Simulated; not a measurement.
**Ti: single-point calculation**

Ti (P6₃/mmc, 6 atoms in the cell), set up with DFT, r2SCAN, plane waves, PAW, Ueff = 30 eV on Ti f.

The structure was built on a prototype by a generator; it need not be a known phase.

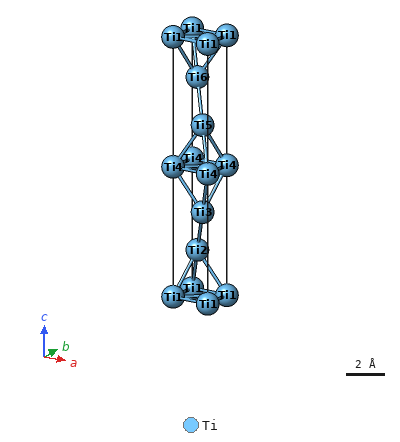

Figure 1. The structure as given in the input (ball-and-stick view of the cell of the calculation, seen slightly off an axis; atoms are numbered from 1 in the order of the input).

**Input**
```yaml
crystal:
  lattice:
    - [2.9229095895, 0.0, 0.0]
    - [-1.4614547948, 2.5313139575, 0.0]
    - [0.0, 0.0, 14.1162568041]
  atoms:
    - { symbol: Ti, position: [0.0, 0.0, 0.0] }
    - { symbol: Ti, position: [0.3333333333, 0.6666666667, 0.1673599424] }
    - { symbol: Ti, position: [0.6666666667, 0.3333333333, 0.3326400576] }
    - { symbol: Ti, position: [0.0, 0.0, 0.5] }
    - { symbol: Ti, position: [0.6666666667, 0.3333333333, 0.6673599424] }
    - { symbol: Ti, position: [0.3333333333, 0.6666666667, 0.8326400576] }
basis:
  ecutwfc: 500
kpoints:
  mp_grid: { grid: [18, 18, 4] }
hamiltonian:
  xc: r2scan
  hubbard: { sites: [{ species: Ti, l: f, u_eff: 30.0 }] }
scf:
  occupations: { method: gaussian, width: 0.1 }
  max_iter: 50
output:
  forces: true
  eigenvalues: true
  stress: true
```

Command:
```bash
dft run input.yaml --threads 1 --pin off --max-ram 2560MiB --backend cpu --events-out ev --progress --plain --runs-dir out
```

**What the program printed**
```
Error: inconsistent input (hamiltonian.hubbard.sites[].l, hamiltonian.hubbard.sites[].shell): the file of Ti doesn't list 4f, and it can't be added: PBE doesn't bind the shell 4f of the free atom, whose level lies at +1.05 eV. Type an atom or ion with it (hamiltonian.pseudopotentials.projection_atoms), take another file or name another shell
```

**What the run reported**

| quantity | value |
| --- | --- |
| outcome | refused by the program |
| space group (tolerance 0.01 Å) | P6₃/mmc (194) |
| hardware | 1 thread of Intel Xeon (Granite Rapids), 64 GiB of memory available, shared host |

**Diagnosis**

The input was spoiled on purpose: a U on a shell that isn't there (`hamiltonian.hubbard`). The program refused the input: “inconsistent input (hamiltonian.hubbard.sites[].l, hamiltonian.hubbard.sites[].shell): the file of Ti doesn't list 4f, and it can't be added: PBE doesn't bind the shell 4f of the free atom, whose level lies at +1.05 eV …”

Time and hardware: the run behind this (6 atoms in its input) lasted 0.11 s of wall time on one thread of Intel Xeon 6975P-C (Granite Rapids). The machine was shared, so the time is rough. The program was a development build.
